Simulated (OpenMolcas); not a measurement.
# AlH5O (Al(H2O)H3): ACPF/Ahlrichs_VDZ (electric field -0.002 a.u., field axis z)

What is the energy change on altering one bond length of AlH5O (Al(H2O)H3) at ACPF/Ahlrichs_VDZ (electric field -0.002 a.u., field axis z)? 

The calculation is run with OpenMolcas 26.06.

5 further runs of the same task are left out: 5 set aside as unsound or not needed.

## 1. The structure to begin with

AlH5O: 7 atoms, total charge 0, spin state singlet. SMILES: `[H][Al]([H])([H])<-[OH2]`. Geometry: a GFN2-xTB relaxation, a rough one for these elements and not checked as a minimum.

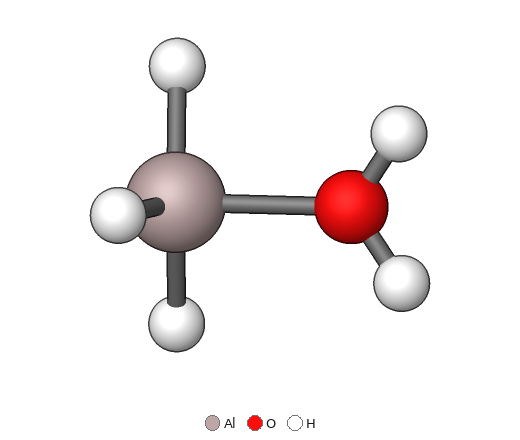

The structure, seen from a chosen angle (aluminium light grey, oxygen red, hydrogen white).

## 2. A single-point energy at ACPF/Ahlrichs_VDZ (electric field -0.002 a.u., field axis z)

Input file calc.input:

```
&GATEWAY
  Coord
  7
  angstrom
  Al       0.038170      -0.063310      -0.878000
  O       -0.024940       0.038110       1.009060
  H       -0.734700      -0.319470       1.555830
  H        0.587960       0.568180       1.531290
  H        1.607200      -0.040110      -0.978390
  H       -0.735740       1.245780      -1.269530
  H       -0.737950      -1.429180      -0.970260
  Basis=Ahlrichs_VDZ
  Group=NoSym

&SEWARD

&FFPT
  Dipole
  Z 0.002

&SCF
  PrOrbitals=1 2

&MOTRA
  Frozen=6

&GUGA
  Electrons=14
  Spin=1
  Inactive=7
  Active=0
  CIAll=1

&CPF
  ACPF
```

Run with:

```console
$ export MOLCAS_MEM=1860
$ pymolcas calc.input > calc.log
```

Log:

```text
--- Start Module: gateway ---
[...]
--- Stop Module: gateway /rc=_RC_ALL_IS_WELL_ ---
[...]
      Basis functions           32
[...]
       Convergence after   9 Iterations
[...]
::    Total SCF energy                               -319.4821108554
[...]
      Total spin, S                                     0.0000000000
[...]
      *** WARNING: Default frozen orbitals is overwritten by user input.
      *** Default values:   3
[...]
--- Start Module: guga ---
[...]
--- Stop Module: guga /rc=_RC_ALL_IS_WELL_ ---
--- Start Module: cpf ---
[...]
      Active orbitals                            0       0
[...]
      Spin quantum number                      0.0
[...]
     FINAL ACPF ENERGY        -319.67440979
     FINAL CORRELATION ENERGY   -0.19229894  REFERENCE ENERGY    -319.48211086
[...]
      Title:  ACPF natural orbitals
[...]
      Total electronic charge=   26.000000
      Total            charge=    0.000000
[...]
      Dipole Moment (debye):
      Origin of the operator (angstrom)=    0.0129   -0.0224   -0.1600
                   X= -3.1810E-01               Y=  5.3446E-01               Z=  5.4236E+00           Total=  5.4592E+00
      Quadrupole Moment (debye*angstrom):
[...]
--- Stop Module: cpf /rc=_RC_ALL_IS_WELL_ ---
[...]
```

Wall time 2 s (1 thread of Arm Neoverse V1, shared host); peak memory 0.37 GiB.

## 3. The distorted shape

Input file calc.inp:

```
&GATEWAY
COORD
7
angstrom
Al      -0.746331      -0.074910      -0.827806
O       -0.809441       0.026510       1.059254
H       -1.519201      -0.331070       1.606024
H       -0.196541       0.556580       1.581484
H        1.607200      -0.040110      -0.978390
H       -1.520241       1.234180      -1.219336
H       -1.522451      -1.440780      -0.920066
BASIS=Ahlrichs_VDZ
GROUP=NoSym
&SEWARD
&FFPT
DIPOLE
Z 0.002
&SCF
PRORBITALS=1 2
&MOTRA
FROZEN=6
&GUGA
ELECTRONS=14
SPIN=1
INACTIVE=7
ACTIVE=0
CIALL=1
&CPF
ACPF
```

Run with:

```console
$ export MOLCAS_MEM=1860
$ pymolcas calc.inp > calc.log
```

Log:

```text
--- Start Module: gateway ---
[...]
--- Stop Module: gateway /rc=_RC_ALL_IS_WELL_ ---
[...]
      Basis functions           32
[...]
       Convergence after   9 Iterations
[...]
::    Total SCF energy                               -319.4242496329
[...]
      Total spin, S                                     0.0000000000
[...]
      *** WARNING: Default frozen orbitals is overwritten by user input.
      *** Default values:   3
[...]
--- Start Module: guga ---
[...]
--- Stop Module: guga /rc=_RC_ALL_IS_WELL_ ---
--- Start Module: cpf ---
[...]
      Active orbitals                            0       0
[...]
      Spin quantum number                      0.0
[...]
     FINAL ACPF ENERGY        -319.62706597
     FINAL CORRELATION ENERGY   -0.20281634  REFERENCE ENERGY    -319.42424963
[...]
      Title:  ACPF natural orbitals
[...]
      Total electronic charge=   26.000000
      Total            charge=    0.000000
[...]
      Dipole Moment (debye):
      Origin of the operator (angstrom)=   -0.7552   -0.0337   -0.1109
                   X= -1.8966E+00               Y=  5.2162E-01               Z=  5.6203E+00           Total=  5.9546E+00
      Quadrupole Moment (debye*angstrom):
[...]
--- Stop Module: cpf /rc=_RC_ALL_IS_WELL_ ---
[...]
```

It took 2 s on 1 thread of Arm Neoverse V1, shared host; peak memory 0.37 GiB.

## 4. Summary of results

Level: ACPF/Ahlrichs_VDZ (electric field -0.002 a.u., field axis z), 6 core orbitals frozen.

| quantity | value |
| --- | --- |
| first shape: total energy | -319.67441 Eh |
| first shape: dipole moment (mean-field density) | 5.50 D |
| first shape: HOMO–LUMO gap (Hartree–Fock orbitals) | 12.91 eV |
| first shape: correlation energy (6 core orbitals frozen) | -192.3 mEh |
| distorted shape: total energy | -319.62707 Eh |
| distorted shape: dipole moment (mean-field density) | 6.30 D |
| distorted shape: HOMO–LUMO gap (Hartree–Fock orbitals) | 10.86 eV |
| distorted shape: correlation energy (6 core orbitals frozen) | -202.8 mEh |
| energy change with the Al1–H5 bond stretched from 1.572 to 2.359 Å | 1.288 eV |

What this shows: With the Al1–H5 bond stretched from 1.572 to 2.359 Å the energy rises by 1.29 eV (124 kJ/mol). The first shape isn't relaxed at this level, so the change isn't measured from a minimum. Mulliken charges (first shape) of the mean-field density run from -0.72 on O2 to +1.02 on Al1; they depend strongly on the basis. Mulliken charges (distorted shape) of the mean-field density run from -0.73 on O2 to +0.92 on Al1.
